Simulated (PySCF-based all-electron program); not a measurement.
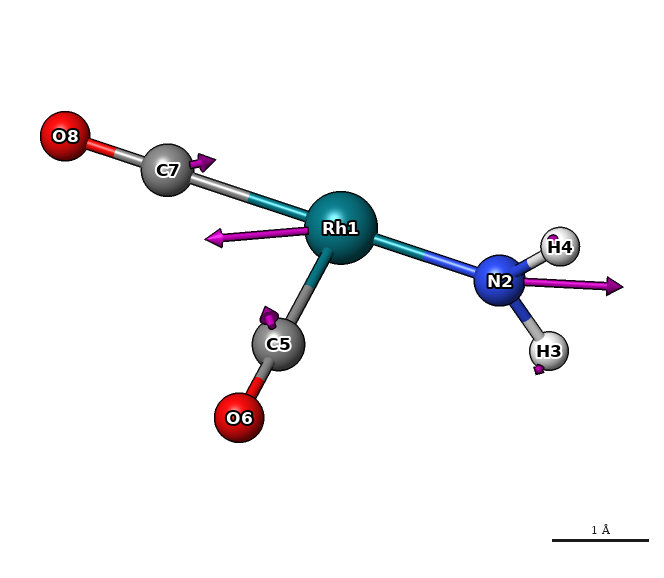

Arrows show the forces on the atoms, 0.2 Å of arrow for 1 eV/Å; forces under a tenth of the largest aren't drawn. The species is neutral and a spin singlet. Level of theory: PBE, all-electron, scalar-relativistic (Koelling-Harmon), large uncontracted Gaussian sets (PySCF-based all-electron program).

> Along which bond is the force strongest?

Rh1–N2, now 1.782 Å: the forces push its atoms apart, so a first step downhill lengthens it.

List the force components in the frame of the picture (x right, y up, z towards the viewer), in eV/Å.

| atom | Fx | Fy | Fz |
| --- | --- | --- | --- |
| Rh1 | −5.47 | −0.47 | 0.98 |
| N2 | 5.29 | −0.28 | −0.27 |
| H3 | −0.26 | −0.48 | −0.18 |
| H4 | −0.19 | 0.17 | 0.52 |
| C5 | −0.39 | 1.13 | −1.01 |
| O6 | 0.12 | −0.32 | 0.28 |
| C7 | 1.39 | 0.30 | −0.42 |
| O8 | −0.48 | −0.06 | 0.10 |
